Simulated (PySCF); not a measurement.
## NMR shielding calculation, with input and output: C$_{3}$H$_{8}$B (charge −1)

- system: C$_{3}$H$_{8}$B, charge −1
- method: GIAO OLYP/6-31G* NMR shielding, non-relativistic, gas phase (PySCF 2.14.0)

The geometry comes from this level: GFN2-xTB. It belongs to a series of runs on one base structure; here: OLYP/6-31G*; guess atom; aux def2-universal-jkfit. Figures and captions count atoms from 1; the log counts them from 0 in places.

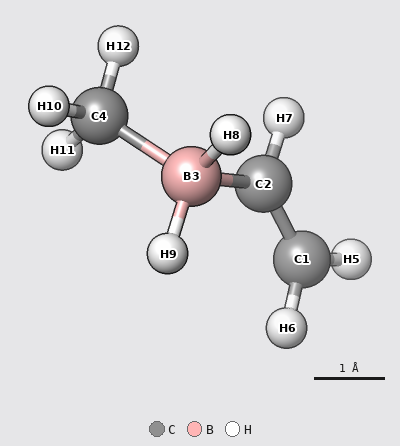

*The input geometry (ball-and-stick view, seen at a tilt; atoms are numbered from 1 in the order of the input).*

## Input
```
{"job": {"kind": "nmr", "xc": "OLYP", "basis": "6-31G*", "pop": true, "scf": {"guess": "atom", "aux": "def2-universal-jkfit"}}, "charge": -1, "multiplicity": 1}
C      2.015272     0.102269     0.576052
C      0.701601     0.006002     0.718392
B     -0.367711    -0.671256    -0.285801
C     -1.564936     0.427127    -0.599328
H      2.684903     0.568136     1.304348
H      2.515783    -0.290290    -0.300260
H      0.295172     0.433881     1.642266
H     -0.853036    -1.648020     0.280620
H      0.163430    -1.029003    -1.327071
H     -2.342278     0.012511    -1.249064
H     -1.182060     1.322016    -1.099746
H     -2.064941     0.765941     0.313566
```

The first line tells a small driver script what to run in PySCF; the rest is the geometry in Å.

Run as:
```bash
OMP_NUM_THREADS=1 python <driver script> task.json out
```

## Log
```
final grid: 87808 points
cycle   1  E = -143.4042261444  dE =  7.362e-01  |g| = 1.247e+00  |ddm| = 3.230e+00
cycle   2  E = -142.7680446335  dE =  6.362e-01  |g| = 1.833e+00  |ddm| = 6.223e+00
cycle   3  E = -143.8540294679  dE = -1.086e+00  |g| = 3.227e-01  |ddm| = 5.142e+00
cycle   4  E = -143.8732352862  dE = -1.921e-02  |g| = 2.009e-01  |ddm| = 4.854e-01
cycle   5  E = -143.8843301289  dE = -1.109e-02  |g| = 2.302e-02  |ddm| = 1.898e-01
cycle   6  E = -143.8845029833  dE = -1.729e-04  |g| = 5.465e-03  |ddm| = 4.284e-02
cycle   7  E = -143.8845111856  dE = -8.202e-06  |g| = 1.688e-03  |ddm| = 8.344e-03
cycle   8  E = -143.8845119275  dE = -7.420e-07  |g| = 5.088e-04  |ddm| = 2.543e-03
cycle   9  E = -143.8845120039  dE = -7.633e-08  |g| = 1.321e-04  |ddm| = 8.150e-04
cycle  10  E = -143.8845120088  dE = -4.898e-09  |g| = 2.090e-05  |ddm| = 1.624e-04
cycle  11  E = -143.8845120089  dE = -1.341e-10  |g| = 4.250e-06  |ddm| = 3.561e-05
converged SCF energy = -143.8845120089

GIAO shielding tensors (ppm)
atom      isotropic    diamagn.    paramagn.     s11        s22        s33       span
  0 C       98.286     256.538    -158.252     14.332    127.029    153.497    139.165
  1 C       35.128     245.758    -210.630    -92.753     35.376    162.759    255.512
  2 B      135.251     189.474     -54.223    128.850    134.958    141.945     13.095
  3 C      183.035     244.989     -61.954    180.258    183.023    185.824      5.566
  4 H       27.944      31.154      -3.211     25.202     26.474     32.154      6.952
  5 H       27.915      33.218      -5.303     26.427     26.522     30.796      4.370
  6 H       25.585      30.647      -5.063     20.445     27.350     28.960      8.515
  7 H       30.683      30.669       0.014     29.046     30.444     32.559      3.514
  8 H       30.910      32.010      -1.100     28.955     31.034     32.740      3.784
  9 H       32.803      30.974       1.829     29.839     30.448     38.122      8.283
 10 H       33.036      31.350       1.686     30.334     31.158     37.617      7.283
 11 H       32.967      31.382       1.585     30.259     30.801     37.842      7.583
```

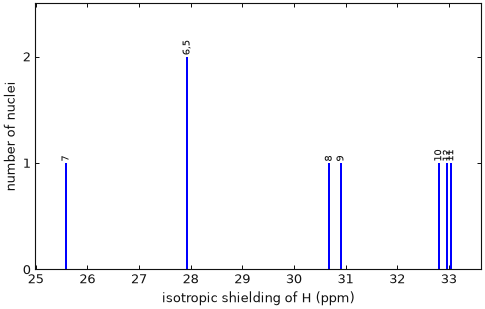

*Isotropic shieldings of the hydrogen nuclei in this fixed geometry, labelled by atom number; shielding grows to the right, so chemical shift grows to the left.*

The least shielded is H7 (25.6 ppm), the most shielded H11 (33.0 ppm).

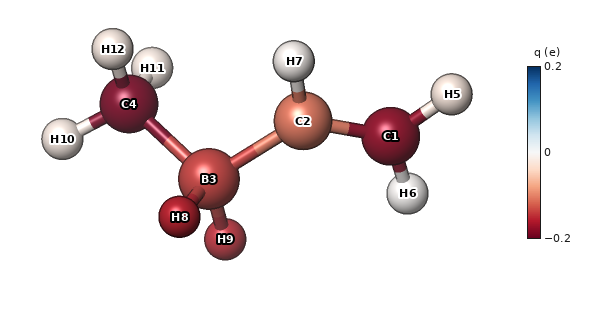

*Hirshfeld charges, as the colour of each atom (ball-and-stick view, seen at a tilt; atoms are numbered from 1 in the order of the input).*

By element: C −0.19 to −0.11, B −0.14 and H −0.15 to 0.00 e.

## Summary

```json
{"quantity": "outcome", "value": "converged"}
{"quantity": "total energy", "value": "−143.884512 hartree"}
{"quantity": "HOMO", "value": "0.26 eV"}
{"quantity": "LUMO", "value": "5.65 eV"}
{"quantity": "isotropic shielding, C", "value": "35.1 to 183.0 ppm"}
{"quantity": "isotropic shielding, B", "value": "135.3 ppm"}
{"quantity": "isotropic shielding, H", "value": "25.6 to 33.0 ppm"}
{"quantity": "hardware", "value": "1 CPU thread, shared host"}
{"quantity": "wall time", "value": "6.4 s"}
{"quantity": "peak memory", "value": "0.48 GiB"}
```

## Notes

Settings chosen away from the usual ones: OLYP/6-31G*; guess atom; aux def2-universal-jkfit. The highest filled orbital lies above zero: either the extra electron isn't bound at this level, or the self-interaction error of the functional lifts the level.

Hardware used: one thread of Arm Neoverse V1. The machine was shared with other jobs.
